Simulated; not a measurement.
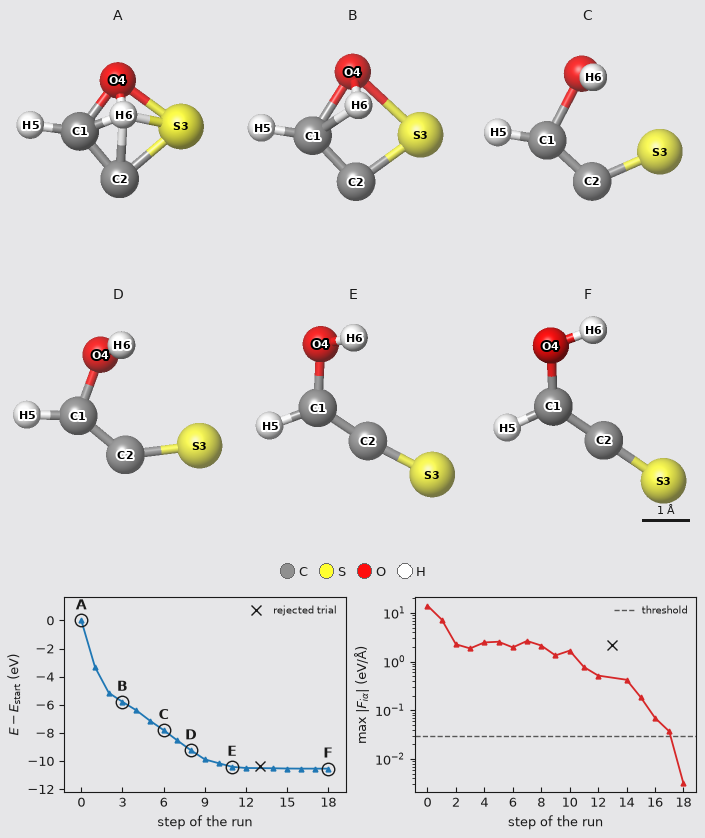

Frames of a relaxation of C2H2OS, marked on the history of the run. Style: ball-and-stick. Shown at a tilt.



Level of theory: RKS PBE-D4/def2-SVP.

The input:
```yaml
crystal:
  periodic: [false, false, false]
  atoms:
    - {symbol: C, position_ang: [-0.274267, 0.218709, -0.575035]}
    - {symbol: C, position_ang: [0.175609, 0.315292, 0.683130]}
    - {symbol: S, position_ang: [0.606291, -1.375126, 0.653663]}
    - {symbol: O, position_ang: [-0.046095, -1.102461, -0.885314]}
    - {symbol: H, position_ang: [-0.722682, 0.866510, -1.313403]}
    - {symbol: H, position_ang: [0.434787, -0.557108, -0.437378]}
basis:
  gaussian: {orbitals: def2-SVP}
hamiltonian: {xc: pbe, dispersion: d4}
relax: {f_tol: 0.03, max_steps: 250}
```

Run as
```bash
dft run in.yaml --threads 2 --pin off --events-out ev --progress --plain --max-ram 4352MiB
```

What happens along the run?

After 17 accepted moves (18 points after the start) the energy has fallen by 10.537 eV. Largest force component: 14 eV/Å at the start, 0.0031 eV/Å at the end. The line search rejected the trial step at point 13 of the run, counted from 0. S3 moves most after the best rigid fit: 1.67 Å. Largest moves by element: S 1.67 Å, H 1.38 Å, O 0.98 Å, C 0.51 Å. Near-neighbour distances that change, for instance: S3–H6 1.374 → 3.723 Å, S3–O4 1.694 → 3.904 Å, C2–H6 1.444 → 2.496 Å, C1–H6 1.060 → 1.921 Å. Bonds break: C1–H6 (1.06 → 1.92 Å), S3–H6 (1.37 → 3.72 Å), S3–O4 (1.69 → 3.90 Å). Bond angles that change, for instance: C1–C2–S3 89.8° → 179.8°, C1–O4–H6 50.4° → 108.5°, C2–C1–O4 103.0° → 127.4°. Among other motions, groups turn about C1–O4 by about 40°. From step 0 to 3: H6 moves most (0.49 Å), energy −5.789 eV. From step 3 to 6: H6 moves most (0.57 Å), energy −2.012 eV. From step 6 to 8: S3 moves most (0.39 Å), energy −1.441 eV. From step 8 to 11: S3 moves most (0.58 Å), energy −1.169 eV. From step 11 to 18: O4 moves most (0.34 Å), energy −0.126 eV.

```
step  E − E(0), eV  largest force component, eV/Å      note
   0        0.0000                        14.1691          
   1       -3.3255                         7.3465          
   2       -5.1464                         2.2782          
   3       -5.7890                         1.8711          
   4       -6.3836                         2.4849          
   5       -7.1284                         2.5668          
   6       -7.8009                         1.9637          
   7       -8.5356                         2.6660          
   8       -9.2422                         2.1456          
   9       -9.8809                         1.3434          
  10      -10.1488                         1.6838          
  11      -10.4114                         0.7769          
  12      -10.4922                         0.5177          
  13      -10.3595                         2.2144  rejected
  14      -10.5118                         0.4246          
  15      -10.5292                         0.1847          
  16      -10.5361                         0.0700          
  17      -10.5369                         0.0369          
  18      -10.5369                         0.0031
```

The run behind this (6 atoms in its input) took 22 s of wall time on 2 threads of Arm Neoverse V1. The host was shared, so the time is rough. The program was a development build.
